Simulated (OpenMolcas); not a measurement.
# [CF3]− (SMILES F[C-](F)F), step by step

We compute a single-point energy (UHF/STO-3G), then a single-point energy (CASSCF(2,2)/STO-3G), then the energy (CASPT2(2,2)/STO-3G), then the energy (SC-NEVPT2(2,2)/STO-3G), then the energy (MRCI(2,2)/STO-3G) of [CF3]−. 

Program for the calculation: OpenMolcas 26.06.

2 further runs of the same task are left out: 1 that didn't finish, 1 set aside as unsound or not needed.

**1. The system as given**

The species is [CF3]− (4 atoms), meant as a singlet with charge -1. SMILES: `F[C-](F)F`. The C2–F4 distance was set to 1.775 Å, away from the relaxed value.

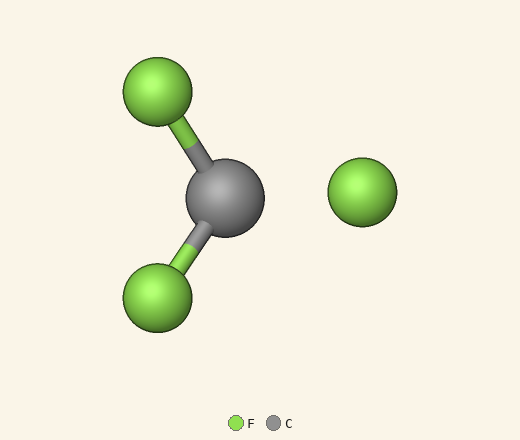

Viewed from a chosen angle; fluorine green, carbon grey.

**2. The energy at UHF/STO-3G (run 1)**

geom.xyz reads:

```xyz
4

F     -1.393470    -0.260385     0.247565
C     -0.238070    -0.399685    -0.565835
F      0.498830    -1.333585     0.209365
F      0.618700     1.096100    -0.144200
```

step1.input reads:

```
&GATEWAY
  BASLIB = $CurrDir
  COORD = geom.xyz
  BASIS = STO-3G
  GROUP = NoSym

&SEWARD

&SCF
  UHF
  CHARGE = -1
  SCRAMBLE = 0.25
  PRORBITALS = 1 1
```

The basis set STO-3G is read from a file made from the Basis Set Exchange's data (not shown).

Started as:

```sh
$ export MOLCAS_MEM=1860
$ pymolcas step1.input > step1.log
```

Log (excerpt; [...] marks lines left out):

```text
--- Start Module: gateway ---
[...]
--- Stop Module: gateway /rc=_RC_ALL_IS_WELL_ ---
--- Start Module: seward ---
[...]
      Basis functions           20
--- Stop Module: seward /rc=_RC_ALL_IS_WELL_ ---
--- Start Module: scf ---
[...]
       Convergence after  32 Iterations
[...]
::    Total SCF energy                               -331.2574846361
[...]
      Total spin, S                                     0.1519280926
[...]
      Total electronic charge=   34.000000
      Total            charge=   -1.000000
[...]
      Dipole Moment (debye):
      Origin of the operator (angstrom)=   -0.1174   -0.2066   -0.0123
                   X= -3.1447E-01               Y= -6.0087E-01               Z=  1.3095E+00           Total=  1.4747E+00
      Center of Charge (angstrom)
[...]
--- Stop Module: scf /rc=_RC_ALL_IS_WELL_ ---
[...]
```

Run time: 2.2 s. Hardware: 1 thread of Arm Neoverse V1, shared host; peak memory 0.37 GiB.

**3. A single-point energy at CASSCF(2,2)/STO-3G (run 2)**

geom.xyz is that of step 2.

step2.input reads:

```
&GATEWAY
BasLib=$CurrDir
Coord=geom.xyz
Basis=STO-3G
Group=NoSym
&SEWARD
&RASSCF
FileOrb=$CurrDir/step1.UnaOrb
Spin=1
Nactel=2 0 0
Inactive=16
Ras2=2
OrbListing=Nothing
OrbAppear=Compact
```

The basis set STO-3G is read from a file made from the Basis Set Exchange's data (not shown).

Started as:

```sh
$ export MOLCAS_MEM=1860
$ pymolcas step2.input > step2.log
```

Log (excerpt; [...] marks lines left out):

```text
--- Start Module: gateway ---
[...]
--- Stop Module: gateway /rc=_RC_ALL_IS_WELL_ ---
--- Start Module: seward ---
[...]
      Basis functions           20
--- Stop Module: seward /rc=_RC_ALL_IS_WELL_ ---
--- Start Module: rasscf ---
[...]
      Number of active orbitals                  2
[...]
      Spin quantum number                      0.0
[...]
      Active orbitals                            2
[...]
      Number of CSFs                             3
[...]
      Number of root(s) required                 1
[...]
      Convergence after 14 iterations
[...]
      printout of CI-coefficients larger than  0.05 for root  1
      energy=    -331.301593
      conf/sym  11     Coeff  Weight
             1  20   0.97317 0.94706
             3  02  -0.23010 0.05294
      Natural orbitals and occupation numbers for root  1
      sym 1:   1.894112   0.105888
      ************************************************************************************************************************
      *                                                    Final results                                                     *
[...]
::    RASSCF root number  1 Total energy:   -331.30159328
[...]
      Total electronic charge=   34.000000
      Total            charge=   -1.000000
[...]
      Dipole Moment (debye):
      Origin of the operator (angstrom)=   -0.1174   -0.2066   -0.0123
                   X=  2.0035E-03               Y= -4.5649E-02               Z=  1.3892E+00           Total=  1.3899E+00
      Center of Charge (angstrom)
[...]
--- Stop Module: rasscf /rc=_RC_ALL_IS_WELL_ ---
[...]
```

Wall time 1.8 s (1 thread of Arm Neoverse V1, shared host); peak memory 0.37 GiB.

**4. A single-point energy at CASPT2(2,2)/STO-3G (run 3)**

geom.xyz is that of step 3.

step3.inp reads:

```
&GATEWAY
  BasLib=$CurrDir
  Coord=geom.xyz
  Basis=STO-3G
  Group=NoSym

&SEWARD

&RASSCF
  FileOrb=$CurrDir/step2.RasOrb
  Spin=1
  Nactel=2 0 0
  Inactive=16
  Ras2=2
  OrbListing=Nothing
  OrbAppear=Compact

&CASPT2
  Imaginary=0.1
  Frozen=4
```

The basis set STO-3G is read from a file made from the Basis Set Exchange's data (not shown).

Started as:

```sh
$ export MOLCAS_MEM=1860
$ pymolcas step3.inp > step3.log
```

Log (excerpt; [...] marks lines left out):

```text
--- Start Module: gateway ---
[...]
--- Stop Module: gateway /rc=_RC_ALL_IS_WELL_ ---
[...]
      Basis functions           20
[...]
--- Start Module: rasscf ---
[...]
      Number of active orbitals                  2
[...]
      Spin quantum number                      0.0
[...]
      Active orbitals                            2
[...]
      Number of CSFs                             3
[...]
      Number of root(s) required                 1
[...]
      Convergence after  4 iterations
[...]
      printout of CI-coefficients larger than  0.05 for root  1
      energy=    -331.301593
      conf/sym  11     Coeff  Weight
             1  20   0.97317 0.94706
             3  02  -0.23010 0.05294
      Natural orbitals and occupation numbers for root  1
      sym 1:   1.894112   0.105888
      ************************************************************************************************************************
      *                                                    Final results                                                     *
[...]
::    RASSCF root number  1 Total energy:   -331.30159328
[...]
      Total electronic charge=   34.000000
      Total            charge=   -1.000000
[...]
      Dipole Moment (debye):
      Origin of the operator (angstrom)=   -0.1174   -0.2066   -0.0123
                   X=  2.0004E-03               Y= -4.5655E-02               Z=  1.3892E+00           Total=  1.3899E+00
      Center of Charge (angstrom)
[...]
--- Stop Module: rasscf /rc=_RC_ALL_IS_WELL_ ---
--- Start Module: caspt2 ---
[...]
 ###    WARNING: User changed nr of frozen orbitals.                         ###
 ###############################################################################
[...]
      E2 (Variational):          -0.0608654902
      Total energy:            -331.3624587703
[...]
      Reference weight:           0.97364
[...]
::    CASPT2 Root  1     Total energy:   -331.36245877
[...]
--- Stop Module: caspt2 /rc=_RC_ALL_IS_WELL_ ---
[...]
```

Wall time 1.7 s (1 thread of Arm Neoverse V1, shared host); peak memory 0.37 GiB.

**5. The energy at SC-NEVPT2(2,2)/STO-3G (run 4)**

geom.xyz is that of step 4.

step4.inp reads:

```
* CF3 NEVPT2
&GATEWAY
BasLib=$CurrDir
Coord=geom.xyz
Basis=STO-3G
Group=NoSym
&SEWARD
&RASSCF
FileOrb=$CurrDir/step2.RasOrb
Spin=1
Nactel=2 0 0
Inactive=16
Ras2=2
OrbListing=Nothing
OrbAppear=Compact
&CASPT2
SC-NEVPT2
Frozen=4
```

The basis set STO-3G is read from a file made from the Basis Set Exchange's data (not shown).

Started as:

```sh
$ export MOLCAS_MEM=1860
$ pymolcas step4.inp > step4.log
```

Log (excerpt; [...] marks lines left out):

```text
--- Start Module: gateway ---
[...]
--- Stop Module: gateway /rc=_RC_ALL_IS_WELL_ ---
[...]
      Basis functions           20
[...]
--- Start Module: rasscf ---
[...]
      Number of active orbitals                  2
[...]
      Spin quantum number                      0.0
[...]
      Active orbitals                            2
[...]
      Number of CSFs                             3
[...]
      Number of root(s) required                 1
[...]
      Convergence after  4 iterations
[...]
      printout of CI-coefficients larger than  0.05 for root  1
      energy=    -331.301593
      conf/sym  11     Coeff  Weight
             1  20   0.97317 0.94706
             3  02  -0.23010 0.05294
      Natural orbitals and occupation numbers for root  1
      sym 1:   1.894112   0.105888
      ************************************************************************************************************************
      *                                                    Final results                                                     *
[...]
::    RASSCF root number  1 Total energy:   -331.30159328
[...]
      Total electronic charge=   34.000000
      Total            charge=   -1.000000
[...]
      Dipole Moment (debye):
      Origin of the operator (angstrom)=   -0.1174   -0.2066   -0.0123
                   X=  2.0004E-03               Y= -4.5655E-02               Z=  1.3892E+00           Total=  1.3899E+00
      Center of Charge (angstrom)
[...]
--- Stop Module: rasscf /rc=_RC_ALL_IS_WELL_ ---
--- Start Module: caspt2 ---
[...]
 ###    WARNING: User changed nr of frozen orbitals.                         ###
 ###############################################################################
[...]
      E2 (Variational):          -0.0603739415
[...]
      E2 (Variational):          -0.0603232640
      Total energy:            -331.3619165442
[...]
      Reference weight:           0.97405
[...]
::    SC-NEVPT2 Root  1     Total energy:   -331.36191654
[...]
--- Stop Module: caspt2 /rc=_RC_ALL_IS_WELL_ ---
[...]
```

It took 1.7 s on 1 thread of Arm Neoverse V1, shared host; peak memory 0.37 GiB.

**6. The energy at MRCI(2,2)/STO-3G (run 5)**

geom.xyz is that of step 5.

step5.input reads:

```
* CF3 MRCI
>>> EXPORT MOLCAS_PRINT=2

&gateway
  baslib = $CurrDir
  coord = geom.xyz
  basis = STO-3G
  group = NoSym

&seward

&rasscf
  fileorb = $CurrDir/step2.RasOrb
  spin = 1
  nactel = 2 0 0
  inactive = 16
  ras2 = 2
  orblisting = Nothing
  orbappear = Compact

&motra
  lumorb
  frozen = 4

&guga
  electrons = 26
  spin = 1
  inactive = 12
  active = 2
  ciall = 1

&mrci
  sdci
```

The basis set STO-3G is read from a file made from the Basis Set Exchange's data (not shown).

Started as:

```sh
$ export MOLCAS_MEM=1860
$ pymolcas step5.input > step5.log
```

Log (excerpt; [...] marks lines left out):

```text
--- Start Module: gateway ---
[...]
--- Stop Module: gateway /rc=_RC_ALL_IS_WELL_ ---
[...]
      Basis functions           20
[...]
      Number of active orbitals                  2
[...]
      Spin quantum number                      0.0
[...]
      Active orbitals                            2
[...]
      Number of CSFs                             3
[...]
      Number of root(s) required                 1
[...]
      Convergence after  4 iterations
[...]
      printout of CI-coefficients larger than  0.05 for root  1
      energy=    -331.301593
      conf/sym  11     Coeff  Weight
             1  20   0.97317 0.94706
             3  02  -0.23010 0.05294
      Natural orbitals and occupation numbers for root  1
      sym 1:   1.894112   0.105888
      ************************************************************************************************************************
      *                                                    Final results                                                     *
[...]
::    RASSCF root number  1 Total energy:   -331.30159328
[...]
      Dipole Moment (debye):
      Origin of the operator (angstrom)=   -0.1174   -0.2066   -0.0123
                   X=  2.0004E-03               Y= -4.5655E-02               Z=  1.3892E+00           Total=  1.3899E+00
      Center of Charge (angstrom)
[...]
      *** WARNING: Default frozen orbitals is overwritten by user input.
      *** Default values:   4
[...]
--- Start Module: guga ---
[...]
--- Stop Module: guga /rc=_RC_ALL_IS_WELL_ ---
--- Start Module: mrci ---
[...]
       (But an ACPF correction will be computed)
       USE THE DEFAULT ACPF G-VALUE GFAC=   7.6923076923076927E-002
[...]
                      CI ENERGY:  -331.37982910
[...]
                ACPF CORRECTION:    -0.00374797
[...]
      Total electronic charge=   34.000000
      Total            charge=   -1.000000
[...]
     ACPF CORRECTION:     -0.00374797
[...]
  CI State   1     Total energy:   -331.37982910     QDav:     -0.00407658     QACPF:     -0.00374797
[...]
--- Stop Module: mrci /rc=_RC_ALL_IS_WELL_ ---
[...]
```

Run time: 2.2 s. Hardware: 1 thread of Arm Neoverse V1, shared host; peak memory 0.37 GiB.

**7. Outcome**

```
                                                                quantity          value
                                         run 1, UHF/STO-3G: total energy  -331.25748 Eh
                                          run 1, UHF/STO-3G: HOMO energy        2.32 eV
                                          run 1, UHF/STO-3G: LUMO energy       19.77 eV
run 1, UHF/STO-3G: HOMO–LUMO gap (to an unbound level, set by the basis)       17.45 eV
                                                 run 1, UHF/STO-3G: ⟨S²⟩          0.175
                                 run 2, CASSCF(2,2)/STO-3G: total energy  -331.30159 Eh
                                 run 3, CASPT2(2,2)/STO-3G: total energy  -331.36246 Eh
                              run 4, SC-NEVPT2(2,2)/STO-3G: total energy  -331.36192 Eh
                                   run 5, MRCI(2,2)/STO-3G: total energy  -331.37983 Eh
```

What this shows: ⟨S²⟩ (run 1, UHF/STO-3G) is 0.18 where a pure singlet has 0.00: the reference is spin-contaminated. Mulliken charges (run 1, UHF/STO-3G) run from -0.36 on F4 to -0.05 on C2. The HOMO (run 1, UHF/STO-3G) lies at positive energy, 2.32 eV: the electron is unbound at this level or held by a compact basis; values depend on the basis. Mulliken charges (run 2, CASSCF(2,2)/STO-3G) run from -0.31 on F1 to -0.10 on C2; they depend strongly on the basis. Mulliken charges (run 4, SC-NEVPT2(2,2)/STO-3G) of the CASSCF density run from -0.31 on F1 to -0.10 on C2. Mulliken charges (run 5, MRCI(2,2)/STO-3G) of the CASSCF density run from -0.31 on F1 to -0.10 on C2.
